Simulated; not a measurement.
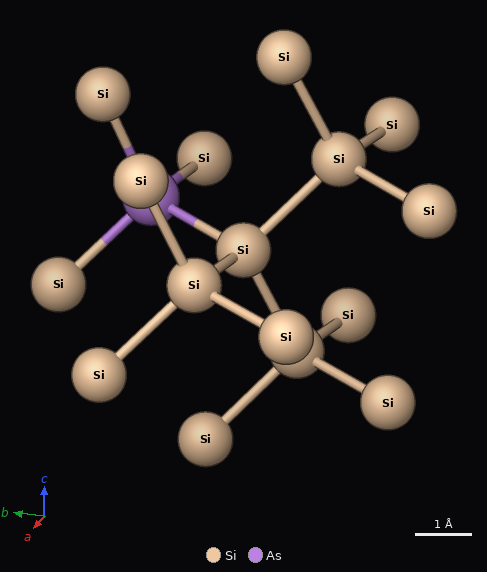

This is the input geometry for a relaxation of a defect cell of composition Si$_{215}$As (cell charge +1). Style: ball-and-stick. Shown: the atoms within 4.2 Å of the atom that moves most (axes of the cell of the calculation), from a free direction.

All numbers below come from DFT, PBEsol, PAW, plane waves.

Settings: plane-wave cutoff 420 eV; k-point mesh 1 × 1 × 1; mesh shifted by (0.25, 0.25, 0.25); no spin polarisation; atoms relaxed in a fixed cell; force threshold 0.03 eV/Å; at most 80 steps.

```xyz
216
Lattice="16.2984 0.0000 0.0000 0.0000 16.2984 0.0000 0.0000 0.0000 16.2984" Properties=species:S:1:pos:R:3 pbc="T T T"
Si    0.0149   16.2809   16.2912
Si    0.0052   16.2874    5.4309
Si    0.0116   16.2980   10.8497
Si    0.0340    5.4270   16.2878
Si   16.2708    5.4260    5.4217
Si    0.0085    5.4159   10.8717
Si    0.0033   10.8681   16.2886
Si    0.0027   10.8440    5.4510
Si   16.2838   10.8578   10.8719
Si    5.4573   16.2826    0.0296
Si    5.3826    0.0112    5.3994
Si    5.4371   16.2935   10.8687
Si    5.4371    5.4508    0.0370
Si    5.4594    5.4531    5.4083
Si    5.4361    5.4293   10.8465
Si    5.4256   10.8545    0.0140
Si    5.4353   10.8686    5.3976
Si    5.4448   10.8966   10.8894
Si   10.8325    0.0315    0.0134
Si   10.8475   16.2920    5.4106
Si   10.8348    0.0117   10.8884
Si   10.8791    5.4543    0.0286
Si   10.8547    5.4178    5.4370
Si   10.8745    5.4105   10.8374
Si   10.8802   10.8596    0.0255
Si   10.8695   10.8678    5.4249
Si   10.8719   10.8850   10.8793
Si    1.3766    1.4026    1.3527
Si    1.3810    1.3635    6.7409
Si    1.3618    1.3349   12.2108
Si    1.3866    6.7917    1.3405
Si    1.3322    6.7911    6.7768
Si    1.3688    6.7990   12.2414
Si    1.3959   12.2603    1.3278
Si    1.3581   12.2362    6.7569
Si    1.3243   12.2673   12.2169
Si    6.7840    1.3408    1.3475
Si    6.8009    1.3613    6.7900
Si    6.7631    1.3251   12.1983
Si    6.8020    6.7932    1.3618
Si    6.8170    6.8221   12.2240
Si    6.7933   12.1974    1.3395
Si    6.7762   12.2247    6.7788
Si    6.8213   12.2305   12.2415
Si   12.2216    1.3423    1.3519
Si   12.2264    1.3500    6.7910
Si   12.2083    1.3367   12.2375
Si   12.2331    6.8288    1.3555
Si   12.2092    6.8299    6.7936
Si   12.2374    6.7896   12.2110
Si   12.2236   12.2272    1.3547
Si   12.2208   12.2179    6.7829
Si   12.2075   12.2419   12.2421
Si    2.6849    2.7279    0.0037
Si    2.7255    2.7203    5.4432
Si    2.7514    2.7039   10.8379
Si    2.7397    8.1909    0.0155
Si    2.7496    8.1486    5.4733
Si    2.6989    8.1271   10.8461
Si    2.6939   13.5638   16.2952
Si    2.7318   13.5853    5.4395
Si    2.7226   13.5666   10.8741
Si    8.1241    2.7623    0.0185
Si    8.1385    2.7205    5.4158
Si    8.1216    2.7442   10.8825
Si    8.1564    8.1524    0.0121
Si    8.1323    8.1831    5.4448
Si    8.1423    8.1350   10.8526
Si    8.0984   13.5905   16.2574
Si    8.1613   13.5589    5.4345
Si    8.1609   13.5665   10.8575
Si   13.6070    2.7259    0.0017
Si   13.5922    2.7386    5.3674
Si   13.5795    2.7200   10.8824
Si   13.5762    8.1366    0.0212
Si   13.5592    8.1645    5.4277
Si   13.6055    8.1341   10.9104
Si   13.5940   13.5674   16.2732
Si   13.5849   13.5837    5.4625
Si   13.5824   13.5745   10.8684
Si    4.0880    4.0871    1.3440
Si    4.0737    4.0439    6.8116
Si    4.0748    4.0721   12.2338
Si    4.0928    9.5121    1.3520
Si    4.0801    9.4831    6.8180
Si    4.1158    9.5308   12.2409
Si    4.0798   14.9397    1.3432
Si    4.0566   14.9341    6.7627
Si    4.0806   14.9560   12.2096
Si    9.4910    4.1072    1.3683
Si    9.5146    4.0973    6.8405
Si    9.4991    4.0990   12.1859
Si    9.5376    9.5438    1.3593
Si    9.5138    9.4861    6.7553
Si    9.5267    9.5698   12.2448
Si    9.4927   14.9356    1.3628
Si    9.5253   14.9371    6.8342
Si    9.5009   14.9426   12.2283
Si   14.9133    4.0697    1.3195
Si   14.9393    4.1098    6.8178
Si   14.9446    4.0617   12.2314
Si   14.9604    9.5280    1.3310
Si   14.9539    9.5569    6.8033
Si   14.9388    9.5079   12.2739
Si   14.9241   14.9086    1.3478
Si   14.9545   14.9157    6.7569
Si   14.9655   14.9875   12.2051
Si    2.7328   16.2537    2.7518
Si    2.7028   16.2799    8.1267
Si    2.7193   16.2912   13.5521
Si    2.7179    5.4194    2.7165
Si    2.7055    5.4613    8.1388
Si    2.7121    5.4506   13.5677
Si    2.6900   10.8490    2.6998
Si    2.7045   10.8623    8.1429
Si    2.7092   10.8776   13.5886
Si    8.1613    0.0145    2.6640
Si    8.1562    0.0090    8.1783
Si    8.1363   16.2796   13.5648
Si    8.1406    5.4116    2.7305
Si    8.1401    5.4333    8.1824
Si    8.1478    5.4257   13.5877
Si    8.1635   10.9283    2.7087
Si    8.1570   10.8430    8.1376
Si    8.1581   10.8881   13.5923
Si   13.6163    0.0004    2.6948
Si   13.6023   16.2941    8.1684
Si   13.5694    0.0159   13.5958
Si   13.5819    5.4057    2.7258
Si   13.6120    5.4286    8.1716
Si   13.5723    5.4356   13.5811
Si   13.5611   10.8554    2.7204
Si   13.5979   10.8371    8.1387
Si   13.5566   10.8412   13.6153
Si    4.0605    1.3922    4.0729
Si    4.0765    1.3396    9.4875
Si    4.0664    1.3470   14.9479
Si    4.0710    6.7701    4.0787
Si    4.0830    6.7837    9.5232
Si    4.0814    6.7627   14.9374
Si    4.0652   12.2349    4.0794
Si    4.0514   12.2278    9.4710
Si    4.0568   12.2292   14.9325
Si    9.5339    1.3565    4.0786
Si    9.5300    1.3794    9.5505
Si    9.5189    1.3569   14.9276
Si    9.4904    6.7923    4.0768
Si    9.5064    6.7932    9.5252
Si    9.5573    6.7838   14.9802
Si    9.4863   12.2197    4.0763
Si    9.4726   12.2819    9.5313
Si    9.5072   12.1922   14.9545
Si   14.9225    1.3620    4.0657
Si   14.9385    1.3793    9.5071
Si   14.9580    1.3707   14.9097
Si   14.9389    6.7997    4.1000
Si   14.9441    6.7881    9.5094
Si   14.9509    6.7915   14.9477
Si   14.9261   12.2213    4.0566
Si   14.9616   12.2260    9.5422
Si   14.9470   12.2227   14.9320
Si    0.0274    2.7093    2.6889
Si    0.0233    2.7320    8.1265
Si   16.2871    2.7305   13.5997
Si   16.2800    8.1717    2.6949
Si   16.2742    8.1236    8.1408
Si   16.2879    8.1288   13.6269
Si    0.0095   13.5903    2.7152
Si   16.2878   13.6271    8.1306
Si   16.2945   13.5605   13.5847
Si    5.4401    2.7363    2.7257
Si    5.4339    2.6579    8.1299
Si    5.4294    2.7210   13.5607
Si    5.4450    8.1758    2.6984
Si    5.4174    8.1124    8.1447
Si    5.4505    8.1554   13.6384
Si    5.4230   13.5883    2.7253
Si    5.4092   13.5911    8.1497
Si    5.4052   13.5977   13.5666
Si   10.8803    2.7129    2.7157
Si   10.9165    2.6904    8.1377
Si   10.8460    2.7238   13.5910
Si   10.8972    8.1496    2.7336
Si   10.8535    8.1747    8.1427
Si   10.8493    8.1606   13.5571
Si   10.8599   13.5866    2.7386
Si   10.9047   13.5358    8.1224
Si   10.8647   13.5657   13.5663
Si    1.4064    4.0982    4.0955
Si    1.3840    4.1063    9.4765
Si    1.3523    4.0380   14.9157
Si    1.3547    9.5018    4.0562
Si    1.3671    9.4997    9.5333
Si    1.3846    9.5078   14.9610
Si    1.3772   14.9509    4.0927
Si    1.4139   14.9369    9.4772
Si    1.3521   14.9404   14.9450
Si    6.7978    4.0682    4.0886
Si    6.8297    4.0922    9.5005
Si    6.7711    4.0653   14.9405
Si    6.7755    9.5169    4.0333
Si    6.7745    9.5045    9.5183
Si    6.7848    9.5230   14.9266
Si    6.7905   14.9028    4.0777
Si    6.7875   14.9516    9.5415
Si    6.7954   14.9580   14.9221
Si   12.2246    4.0706    4.0753
Si   12.2218    4.0778    9.5178
Si   12.1993    4.1044   14.9389
Si   12.2250    9.5006    4.0735
Si   12.2283    9.5482    9.5349
Si   12.2643    9.5427   14.9536
Si   12.2318   14.9228    4.0530
Si   12.2156   14.9718    9.5255
Si   12.2081   14.8988   14.9188
As    6.7972    6.8164    6.7922
```

**Predict the outcome.**

The largest moves, 0.090 Å, are those of Si14 and Si175. Si14 goes along [−3 −3 −1]. Largest moves by element: Si 0.090 Å, As 0.026 Å. The cell doesn't change. Near-neighbour distances that change, for instance: Si175–As216 2.326 → 2.419 Å, Si67–As216 2.338 → 2.420 Å, Si14–Si82 2.424 → 2.352 Å, Si14–As216 2.359 → 2.420 Å. Bond angles that change, for instance: Si82–Si14–Si198 108.1° → 111.2°, Si82–Si14–Si138 108.6° → 111.1°, Si138–Si14–As216 110.2° → 107.7°. The energy falls by 1.913 eV per cell of the calculation in 3 geometry steps. Largest force component: 1.1 eV/Å at the start, 0.01 eV/Å at the end.

Step by step:

| step | E − E(0), meV/atom | largest force component, eV/Å |
| --- | --- | --- |
| 0 | 0.00 | 1.0688 |
| 1 | -8.32 | 0.2524 |
| 2 | -8.86 | 0.0101 |
| 3 | -8.86 | 0.0102 |

After the run, drawn alike:

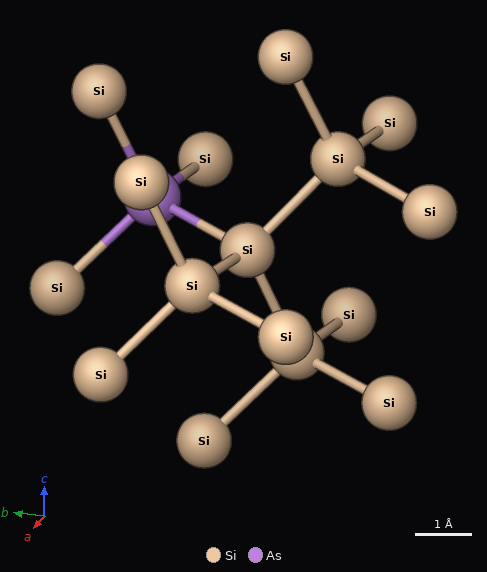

Limits of the set-up: the cell is charged, on a uniform background, and energies carry no finite-size correction.

Timing: the PBEsol relaxation behind this (216 atoms in its input) needed 9.9 s of wall time on one NVIDIA GB200 GPU, with 8 threads of Arm Neoverse V2. Launch command: `dft run in.yaml --threads 8 --pin off --max-ram 118750MiB --runs-dir r --events-out ev --progress --plain --backend cuda --devices 0, --max-vram 170GiB`. The host was shared, and the program was a development build.
